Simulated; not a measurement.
**CH7AlN: molecular dynamics (part 1 of 3)**

CH7AlN, multiplicity 2, computed with UKS PBE/6-31G*.

It belongs to a series of runs on one base structure; here: dynamics from the highest image of the converged band.

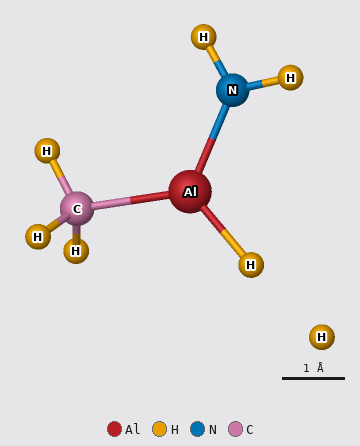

*The input geometry (ball-and-stick view, seen at a tilt). Sticks mark near contacts.*

Bond lengths as drawn: Al–C 1.97 Å, Al–H 1.63 Å, Al–N 1.79 Å, C–H 1.10 to 1.11 Å and H–N 1.02 Å.

### The input
```yaml
crystal:
  periodic: [false, false, false]
  atoms:
    - { symbol: Al, position_ang: [-0.03227, -0.039488, -0.056224] }
    - { symbol: H, position_ang: [0.051804, -0.191466, 1.563812] }
    - { symbol: "N", position_ang: [1.555793, 0.009893, -0.89008] }
    - { symbol: H, position_ang: [2.454482, -0.051385, -0.412213] }
    - { symbol: H, position_ang: [1.699491, 0.101558, -1.895416] }
    - { symbol: C, position_ang: [-1.710039, 0.0978, -1.081645] }
    - { symbol: H, position_ang: [-2.366708, -0.770385, -0.893365] }
    - { symbol: H, position_ang: [-2.281104, 0.995668, -0.783454] }
    - { symbol: H, position_ang: [-1.53825, 0.1584, -2.170236] }
    - { symbol: H, position_ang: [0.286201, -0.310595, 3.293121] }
magnetization:
  spin_polarized: true
  initial_magnetization: 1
basis:
  gaussian: { orbitals: "6-31G*" }
hamiltonian:
  xc: pbe
md:
  timestep: 0.5
  n_steps: 200
  ensemble: nve
  temperature: 300.0
  initial_velocities: maxwell_boltzmann
  seed: 3716
```

Run on 1 thread of INTEL XEON PLATINUM @ 2.30GHz (Emerald Rapids), 24 GiB of memory available, shared host.

Run as:
```bash
dft run input.yaml --threads 1 --pin off --max-ram 2048MiB --backend cpu --events-out ev --progress --plain --runs-dir out
```

### The program's output
```
Engine: dft, x86_64-unknown-linux-gnu
Functional definition: PBE
  parameter kappa = 0.804
  parameter beta = 0.06672455060314922
  exchange = pbe_x(kappa = kappa, mu = beta*pi^2/3)
  correlation = pbe_c(beta = beta)
871 factors; their error is unknown
mean field evaluation 1: about -9213.7373 eV, gradient 5.8e1 eV
mean field evaluation 2: about -9154.7169 eV, gradient 1.0e2 eV
mean field evaluation 4: about -9227.8522 eV, gradient 8.8e0 eV
mean field evaluation 8: about -9228.2903 eV, gradient 1.9e-1 eV
mean field evaluation 16: about -9228.2582 eV, gradient 8.0e-5 eV
mean field -9228.25818598 eV, -339.1322331968 hartree, gradient 2.6e-5 eV, S^2 0.751547; 0 other end points of the search recorded, 0 dependent functions left out
the calculation of the forces begins
reference -9228.25822641 eV, -339.1322346826 hartree; 17, 16 occupied and 46, 47 virtual orbitals, 871 factors
md step     0: t =     0.00 fs  T =   300.0 K  F+E_penalty+E_count = -9228.25818598 eV  E_kin = 0.310224 eV  conserved = -9227.94796198 eV  (28 SCF iters)
these checks for a lower state are left out or cut short: starts, cluster_reference, orbital_swaps, neighbouring_geometries, increment
871 factors; their error is unknown
mean field -9228.25368234 eV, -339.1320676910 hartree, gradient 1.4e-5 eV, S^2 0.751645; 0 other end points of the search recorded, 0 dependent functions left out
the calculation of the forces begins
reference -9228.25372268 eV, -339.1320691734 hartree; 17, 16 occupied and 46, 47 virtual orbitals, 871 factors
md step     1: t =     0.50 fs  T =   295.7 K  F+E_penalty+E_count = -9228.25368234 eV  E_kin = 0.305820 eV  conserved = -9227.94786258 eV  (32 SCF iters)
[... from here on the SCF iterations and repeated set-up lines of each step are left out, up to the last step ...]
md step     2: t =     1.00 fs  T =   284.6 K  F+E_penalty+E_count = -9228.24193488 eV  E_kin = 0.294302 eV  conserved = -9227.94763311 eV  (31 SCF iters)
md step     3: t =     1.50 fs  T =   269.9 K  F+E_penalty+E_count = -9228.22649024 eV  E_kin = 0.279130 eV  conserved = -9227.94736049 eV  (30 SCF iters)
md step     4: t =     2.00 fs  T =   255.8 K  F+E_penalty+E_count = -9228.21161554 eV  E_kin = 0.264487 eV  conserved = -9227.94712899 eV  (31 SCF iters)
md step     5: t =     2.50 fs  T =   245.6 K  F+E_penalty+E_count = -9228.20095936 eV  E_kin = 0.253960 eV  conserved = -9227.94699899 eV  (30 SCF iters)
md step     6: t =     3.00 fs  T =   241.4 K  F+E_penalty+E_count = -9228.19657754 eV  E_kin = 0.249580 eV  conserved = -9227.94699721 eV  (25 SCF iters)
md step     7: t =     3.50 fs  T =   243.1 K  F+E_penalty+E_count = -9228.19849653 eV  E_kin = 0.251382 eV  conserved = -9227.94711464 eV  (31 SCF iters)
md step     8: t =     4.00 fs  T =   249.1 K  F+E_penalty+E_count = -9228.20485610 eV  E_kin = 0.257546 eV  conserved = -9227.94730998 eV  (31 SCF iters)
md step     9: t =     4.50 fs  T =   256.3 K  F+E_penalty+E_count = -9228.21258315 eV  E_kin = 0.265067 eV  conserved = -9227.94751586 eV  (31 SCF iters)
md step    10: t =     5.00 fs  T =   261.9 K  F+E_penalty+E_count = -9228.21847299 eV  E_kin = 0.270820 eV  conserved = -9227.94765340 eV  (32 SCF iters)
md step    11: t =     5.50 fs  T =   263.8 K  F+E_penalty+E_count = -9228.22043230 eV  E_kin = 0.272776 eV  conserved = -9227.94765632 eV  (31 SCF iters)
md step    12: t =     6.00 fs  T =   262.1 K  F+E_penalty+E_count = -9228.21849010 eV  E_kin = 0.270987 eV  conserved = -9227.94750298 eV  (30 SCF iters)
md step    13: t =     6.50 fs  T =   259.0 K  F+E_penalty+E_count = -9228.21509007 eV  E_kin = 0.267851 eV  conserved = -9227.94723937 eV  (30 SCF iters)
md step    14: t =     7.00 fs  T =   258.6 K  F+E_penalty+E_count = -9228.21434064 eV  E_kin = 0.267372 eV  conserved = -9227.94696892 eV  (31 SCF iters)
md step    15: t =     7.50 fs  T =   264.6 K  F+E_penalty+E_count = -9228.22040989 eV  E_kin = 0.273609 eV  conserved = -9227.94680113 eV  (29 SCF iters)
md step    16: t =     8.00 fs  T =   279.5 K  F+E_penalty+E_count = -9228.23585428 eV  E_kin = 0.289067 eV  conserved = -9227.94678740 eV  (31 SCF iters)
md step    17: t =     8.50 fs  T =   303.6 K  F+E_penalty+E_count = -9228.26083325 eV  E_kin = 0.313940 eV  conserved = -9227.94689341 eV  (30 SCF iters)
md step    18: t =     9.00 fs  T =   335.2 K  F+E_penalty+E_count = -9228.29362427 eV  E_kin = 0.346597 eV  conserved = -9227.94702683 eV  (31 SCF iters)
md step    19: t =     9.50 fs  T =   372.3 K  F+E_penalty+E_count = -9228.33203916 eV  E_kin = 0.384944 eV  conserved = -9227.94709548 eV  (30 SCF iters)
md step    20: t =    10.00 fs  T =   413.7 K  F+E_penalty+E_count = -9228.37488521 eV  E_kin = 0.427827 eV  conserved = -9227.94705841 eV  (31 SCF iters)
md step    21: t =    10.50 fs  T =   460.0 K  F+E_penalty+E_count = -9228.42268913 eV  E_kin = 0.475727 eV  conserved = -9227.94696231 eV  (31 SCF iters)
md step    22: t =    11.00 fs  T =   512.7 K  F+E_penalty+E_count = -9228.47712941 eV  E_kin = 0.530147 eV  conserved = -9227.94698204 eV  (32 SCF iters)
md step    23: t =    11.50 fs  T =   571.6 K  F+E_penalty+E_count = -9228.53861368 eV  E_kin = 0.591128 eV  conserved = -9227.94748568 eV  (31 SCF iters)
md step    24: t =    12.00 fs  T =   630.6 K  F+E_penalty+E_count = -9228.60119458 eV  E_kin = 0.652107 eV  conserved = -9227.94908787 eV  (31 SCF iters)
md step    25: t =    12.50 fs  T =   669.3 K  F+E_penalty+E_count = -9228.64454190 eV  E_kin = 0.692130 eV  conserved = -9227.95241161 eV  (31 SCF iters)
md step    26: t =    13.00 fs  T =   648.8 K  F+E_penalty+E_count = -9228.62770319 eV  E_kin = 0.670957 eV  conserved = -9227.95674617 eV  (31 SCF iters)
md step    27: t =    13.50 fs  T =   530.1 K  F+E_penalty+E_count = -9228.50544064 eV  E_kin = 0.548214 eV  conserved = -9227.95722622 eV  (31 SCF iters)
md step    28: t =    14.00 fs  T =   341.8 K  F+E_penalty+E_count = -9228.30054852 eV  E_kin = 0.353424 eV  conserved = -9227.94712494 eV  (31 SCF iters)
md step    29: t =    14.50 fs  T =   231.4 K  F+E_penalty+E_count = -9228.17553206 eV  E_kin = 0.239286 eV  conserved = -9227.93624594 eV  (31 SCF iters)
md step    30: t =    15.00 fs  T =   322.7 K  F+E_penalty+E_count = -9228.27767717 eV  E_kin = 0.333714 eV  conserved = -9227.94396291 eV  (32 SCF iters)
md step    31: t =    15.50 fs  T =   529.1 K  F+E_penalty+E_count = -9228.50359797 eV  E_kin = 0.547126 eV  conserved = -9227.95647226 eV  (31 SCF iters)
md step    32: t =    16.00 fs  T =   682.7 K  F+E_penalty+E_count = -9228.66431496 eV  E_kin = 0.705998 eV  conserved = -9227.95831711 eV  (31 SCF iters)
md step    33: t =    16.50 fs  T =   724.8 K  F+E_penalty+E_count = -9228.70382170 eV  E_kin = 0.749537 eV  conserved = -9227.95428472 eV  (31 SCF iters)
md step    34: t =    17.00 fs  T =   687.0 K  F+E_penalty+E_count = -9228.66085339 eV  E_kin = 0.710413 eV  conserved = -9227.95044013 eV  (30 SCF iters)
md step    35: t =    17.50 fs  T =   614.1 K  F+E_penalty+E_count = -9228.58328891 eV  E_kin = 0.635009 eV  conserved = -9227.94827965 eV  (31 SCF iters)
md step    36: t =    18.00 fs  T =   534.3 K  F+E_penalty+E_count = -9228.49982459 eV  E_kin = 0.552476 eV  conserved = -9227.94734837 eV  (31 SCF iters)
md step    37: t =    18.50 fs  T =   460.2 K  F+E_penalty+E_count = -9228.42293433 eV  E_kin = 0.475917 eV  conserved = -9227.94701742 eV  (31 SCF iters)
md step    38: t =    19.00 fs  T =   396.4 K  F+E_penalty+E_count = -9228.35683504 eV  E_kin = 0.409919 eV  conserved = -9227.94691648 eV  (30 SCF iters)
md step    39: t =    19.50 fs  T =   344.0 K  F+E_penalty+E_count = -9228.30258141 eV  E_kin = 0.355680 eV  conserved = -9227.94690112 eV  (31 SCF iters)
md step    40: t =    20.00 fs  T =   302.9 K  F+E_penalty+E_count = -9228.26010717 eV  E_kin = 0.313172 eV  conserved = -9227.94693493 eV  (31 SCF iters)
md step    41: t =    20.50 fs  T =   272.4 K  F+E_penalty+E_count = -9228.22872116 eV  E_kin = 0.281717 eV  conserved = -9227.94700412 eV  (31 SCF iters)
md step    42: t =    21.00 fs  T =   251.6 K  F+E_penalty+E_count = -9228.20727595 eV  E_kin = 0.260194 eV  conserved = -9227.94708243 eV  (32 SCF iters)
md step    43: t =    21.50 fs  T =   239.2 K  F+E_penalty+E_count = -9228.19452650 eV  E_kin = 0.247393 eV  conserved = -9227.94713371 eV  (32 SCF iters)
md step    44: t =    22.00 fs  T =   234.5 K  F+E_penalty+E_count = -9228.18965898 eV  E_kin = 0.242534 eV  conserved = -9227.94712524 eV  (32 SCF iters)
md step    45: t =    22.50 fs  T =   237.7 K  F+E_penalty+E_count = -9228.19279462 eV  E_kin = 0.245760 eV  conserved = -9227.94703479 eV  (32 SCF iters)
md step    46: t =    23.00 fs  T =   250.0 K  F+E_penalty+E_count = -9228.20535436 eV  E_kin = 0.258506 eV  conserved = -9227.94684853 eV  (32 SCF iters)
md step    47: t =    23.50 fs  T =   274.4 K  F+E_penalty+E_count = -9228.23030344 eV  E_kin = 0.283746 eV  conserved = -9227.94655752 eV  (31 SCF iters)
md step    48: t =    24.00 fs  T =   315.4 K  F+E_penalty+E_count = -9228.27231457 eV  E_kin = 0.326147 eV  conserved = -9227.94616726 eV  (31 SCF iters)
md step    49: t =    24.50 fs  T =   379.0 K  F+E_penalty+E_count = -9228.33769919 eV  E_kin = 0.391961 eV  conserved = -9227.94573813 eV  (32 SCF iters)
md step    50: t =    25.00 fs  T =   472.0 K  F+E_penalty+E_count = -9228.43351021 eV  E_kin = 0.488035 eV  conserved = -9227.94547520 eV  (32 SCF iters)
md step    51: t =    25.50 fs  T =   598.2 K  F+E_penalty+E_count = -9228.56450595 eV  E_kin = 0.618615 eV  conserved = -9227.94589129 eV  (31 SCF iters)
md step    52: t =    26.00 fs  T =   752.0 K  F+E_penalty+E_count = -9228.72570201 eV  E_kin = 0.777660 eV  conserved = -9227.94804184 eV  (31 SCF iters)
md step    53: t =    26.50 fs  T =   903.2 K  F+E_penalty+E_count = -9228.88762248 eV  E_kin = 0.934026 eV  conserved = -9227.95359626 eV  (31 SCF iters)
md step    54: t =    27.00 fs  T =   978.8 K  F+E_penalty+E_count = -9228.97552959 eV  E_kin = 1.012157 eV  conserved = -9227.96337236 eV  (31 SCF iters)
md step    55: t =    27.50 fs  T =   870.6 K  F+E_penalty+E_count = -9228.87084298 eV  E_kin = 0.900283 eV  conserved = -9227.97056022 eV  (30 SCF iters)
md step    56: t =    28.00 fs  T =   559.6 K  F+E_penalty+E_count = -9228.53289598 eV  E_kin = 0.578623 eV  conserved = -9227.95427290 eV  (29 SCF iters)
md step    57: t =    28.50 fs  T =   321.0 K  F+E_penalty+E_count = -9228.25695942 eV  E_kin = 0.331891 eV  conserved = -9227.92506817 eV  (31 SCF iters)
md step    58: t =    29.00 fs  T =   468.2 K  F+E_penalty+E_count = -9228.42805265 eV  E_kin = 0.484164 eV  conserved = -9227.94388874 eV  (30 SCF iters)
md step    59: t =    29.50 fs  T =   809.7 K  F+E_penalty+E_count = -9228.80644384 eV  E_kin = 0.837291 eV  conserved = -9227.96915307 eV  (31 SCF iters)
md step    60: t =    30.00 fs  T =   996.0 K  F+E_penalty+E_count = -9228.99667339 eV  E_kin = 1.029901 eV  conserved = -9227.96677244 eV  (30 SCF iters)
md step    61: t =    30.50 fs  T =   970.9 K  F+E_penalty+E_count = -9228.96071420 eV  E_kin = 1.003977 eV  conserved = -9227.95673753 eV  (32 SCF iters)
md step    62: t =    31.00 fs  T =   834.4 K  F+E_penalty+E_count = -9228.81289704 eV  E_kin = 0.862807 eV  conserved = -9227.95008971 eV  (31 SCF iters)
md step    63: t =    31.50 fs  T =   672.6 K  F+E_penalty+E_count = -9228.64265011 eV  E_kin = 0.695477 eV  conserved = -9227.94717270 eV  (32 SCF iters)
md step    64: t =    32.00 fs  T =   527.3 K  F+E_penalty+E_count = -9228.49154112 eV  E_kin = 0.545267 eV  conserved = -9227.94627377 eV  (33 SCF iters)
md step    65: t =    32.50 fs  T =   412.5 K  F+E_penalty+E_count = -9228.37270500 eV  E_kin = 0.426547 eV  conserved = -9227.94615783 eV  (32 SCF iters)
md step    66: t =    33.00 fs  T =   330.4 K  F+E_penalty+E_count = -9228.28787507 eV  E_kin = 0.341693 eV  conserved = -9227.94618218 eV  (33 SCF iters)
md step    67: t =    33.50 fs  T =   281.2 K  F+E_penalty+E_count = -9228.23679126 eV  E_kin = 0.290733 eV  conserved = -9227.94605836 eV  (33 SCF iters)
md step    68: t =    34.00 fs  T =   266.7 K  F+E_penalty+E_count = -9228.22152139 eV  E_kin = 0.275822 eV  conserved = -9227.94569895 eV  (33 SCF iters)
md step    69: t =    34.50 fs  T =   292.6 K  F+E_penalty+E_count = -9228.24776741 eV  E_kin = 0.302602 eV  conserved = -9227.94516561 eV  (32 SCF iters)
md step    70: t =    35.00 fs  T =   366.7 K  F+E_penalty+E_count = -9228.32387957 eV  E_kin = 0.379181 eV  conserved = -9227.94469874 eV  (32 SCF iters)
md step    71: t =    35.50 fs  T =   495.5 K  F+E_penalty+E_count = -9228.45718154 eV  E_kin = 0.512360 eV  conserved = -9227.94482130 eV  (32 SCF iters)
md step    72: t =    36.00 fs  T =   676.5 K  F+E_penalty+E_count = -9228.64613913 eV  E_kin = 0.699580 eV  conserved = -9227.94655938 eV  (31 SCF iters)
md step    73: t =    36.50 fs  T =   883.6 K  F+E_penalty+E_count = -9228.86543801 eV  E_kin = 0.913674 eV  conserved = -9227.95176404 eV  (31 SCF iters)
md step    74: t =    37.00 fs  T =  1042.8 K  F+E_penalty+E_count = -9229.04104847 eV  E_kin = 1.078367 eV  conserved = -9227.96268103 eV  (29 SCF iters)
md step    75: t =    37.50 fs  T =  1017.8 K  F+E_penalty+E_count = -9229.02893186 eV  E_kin = 1.052448 eV  conserved = -9227.97648406 eV  (30 SCF iters)
md step    76: t =    38.00 fs  T =   697.5 K  F+E_penalty+E_count = -9228.69107989 eV  E_kin = 0.721263 eV  conserved = -9227.96981678 eV  (30 SCF iters)
md step    77: t =    38.50 fs  T =   302.6 K  F+E_penalty+E_count = -9228.23810746 eV  E_kin = 0.312880 eV  conserved = -9227.92522776 eV  (30 SCF iters)
md step    78: t =    39.00 fs  T =   347.3 K  F+E_penalty+E_count = -9228.29100421 eV  E_kin = 0.359116 eV  conserved = -9227.93188776 eV  (30 SCF iters)
md step    79: t =    39.50 fs  T =   768.0 K  F+E_penalty+E_count = -9228.76785573 eV  E_kin = 0.794150 eV  conserved = -9227.97370605 eV  (30 SCF iters)
md step    80: t =    40.00 fs  T =  1048.1 K  F+E_penalty+E_count = -9229.05862570 eV  E_kin = 1.083807 eV  conserved = -9227.97481883 eV  (30 SCF iters)
md step    81: t =    40.50 fs  T =  1038.0 K  F+E_penalty+E_count = -9229.03432009 eV  E_kin = 1.073382 eV  conserved = -9227.96093809 eV  (30 SCF iters)
md step    82: t =    41.00 fs  T =   865.5 K  F+E_penalty+E_count = -9228.84624979 eV  E_kin = 0.895012 eV  conserved = -9227.95123759 eV  (31 SCF iters)
md step    83: t =    41.50 fs  T =   657.0 K  F+E_penalty+E_count = -9228.62620694 eV  E_kin = 0.679388 eV  conserved = -9227.94681937 eV  (32 SCF iters)
md step    84: t =    42.00 fs  T =   477.5 K  F+E_penalty+E_count = -9228.43907579 eV  E_kin = 0.493784 eV  conserved = -9227.94529199 eV  (32 SCF iters)
md step    85: t =    42.50 fs  T =   351.6 K  F+E_penalty+E_count = -9228.30850817 eV  E_kin = 0.363569 eV  conserved = -9227.94493932 eV  (33 SCF iters)
md step    86: t =    43.00 fs  T =   285.9 K  F+E_penalty+E_count = -9228.24049155 eV  E_kin = 0.295608 eV  conserved = -9227.94488398 eV  (33 SCF iters)
md step    87: t =    43.50 fs  T =   281.8 K  F+E_penalty+E_count = -9228.23622810 eV  E_kin = 0.291454 eV  conserved = -9227.94477437 eV  (33 SCF iters)
md step    88: t =    44.00 fs  T =   341.2 K  F+E_penalty+E_count = -9228.29742751 eV  E_kin = 0.352801 eV  conserved = -9227.94462615 eV  (33 SCF iters)
md step    89: t =    44.50 fs  T =   465.4 K  F+E_penalty+E_count = -9228.42607923 eV  E_kin = 0.481247 eV  conserved = -9227.94483195 eV  (31 SCF iters)
md step    90: t =    45.00 fs  T =   650.1 K  F+E_penalty+E_count = -9228.61855304 eV  E_kin = 0.672220 eV  conserved = -9227.94633262 eV  (32 SCF iters)
md step    91: t =    45.50 fs  T =   871.1 K  F+E_penalty+E_count = -9228.85174709 eV  E_kin = 0.900805 eV  conserved = -9227.95094215 eV  (31 SCF iters)
md step    92: t =    46.00 fs  T =  1060.6 K  F+E_penalty+E_count = -9229.05797407 eV  E_kin = 1.096739 eV  conserved = -9227.96123551 eV  (30 SCF iters)
md step    93: t =    46.50 fs  T =  1083.5 K  F+E_penalty+E_count = -9229.09674402 eV  E_kin = 1.120441 eV  conserved = -9227.97630323 eV  (30 SCF iters)
md step    94: t =    47.00 fs  T =   798.8 K  F+E_penalty+E_count = -9228.80180448 eV  E_kin = 0.826057 eV  conserved = -9227.97574704 eV  (29 SCF iters)
md step    95: t =    47.50 fs  T =   361.2 K  F+E_penalty+E_count = -9228.30389797 eV  E_kin = 0.373467 eV  conserved = -9227.93043127 eV  (30 SCF iters)
md step    96: t =    48.00 fs  T =   326.3 K  F+E_penalty+E_count = -9228.26154131 eV  E_kin = 0.337406 eV  conserved = -9227.92413523 eV  (31 SCF iters)
md step    97: t =    48.50 fs  T =   753.2 K  F+E_penalty+E_count = -9228.75125841 eV  E_kin = 0.778839 eV  conserved = -9227.97241949 eV  (30 SCF iters)
md step    98: t =    49.00 fs  T =  1084.7 K  F+E_penalty+E_count = -9229.10004131 eV  E_kin = 1.121690 eV  conserved = -9227.97835083 eV  (30 SCF iters)
md step    99: t =    49.50 fs  T =  1097.3 K  F+E_penalty+E_count = -9229.09837276 eV  E_kin = 1.134737 eV  conserved = -9227.96363568 eV  (30 SCF iters)
md step   100: t =    50.00 fs  T =   914.6 K  F+E_penalty+E_count = -9228.89826101 eV  E_kin = 0.945818 eV  conserved = -9227.95244309 eV  (30 SCF iters)
md step   101: t =    50.50 fs  T =   681.0 K  F+E_penalty+E_count = -9228.65118482 eV  E_kin = 0.704171 eV  conserved = -9227.94701405 eV  (32 SCF iters)
md step   102: t =    51.00 fs  T =   476.3 K  F+E_penalty+E_count = -9228.43740185 eV  E_kin = 0.492548 eV  conserved = -9227.94485406 eV  (32 SCF iters)
md step   103: t =    51.50 fs  T =   335.1 K  F+E_penalty+E_count = -9228.29063279 eV  E_kin = 0.346498 eV  conserved = -9227.94413441 eV  (32 SCF iters)
md step   104: t =    52.00 fs  T =   269.6 K  F+E_penalty+E_count = -9228.22277743 eV  E_kin = 0.278816 eV  conserved = -9227.94396170 eV  (34 SCF iters)
md step   105: t =    52.50 fs  T =   283.3 K  F+E_penalty+E_count = -9228.23694354 eV  E_kin = 0.292943 eV  conserved = -9227.94400046 eV  (34 SCF iters)
md step   106: t =    53.00 fs  T =   375.4 K  F+E_penalty+E_count = -9228.33249539 eV  E_kin = 0.388213 eV  conserved = -9227.94428266 eV  (33 SCF iters)
```

The PBE/6-31G* dynamics run behind this (10 atoms in its input) took 4.9 min of wall time on one thread of Intel Xeon Platinum 8581C (Emerald Rapids). The machine was shared with other jobs. The program was a development build.
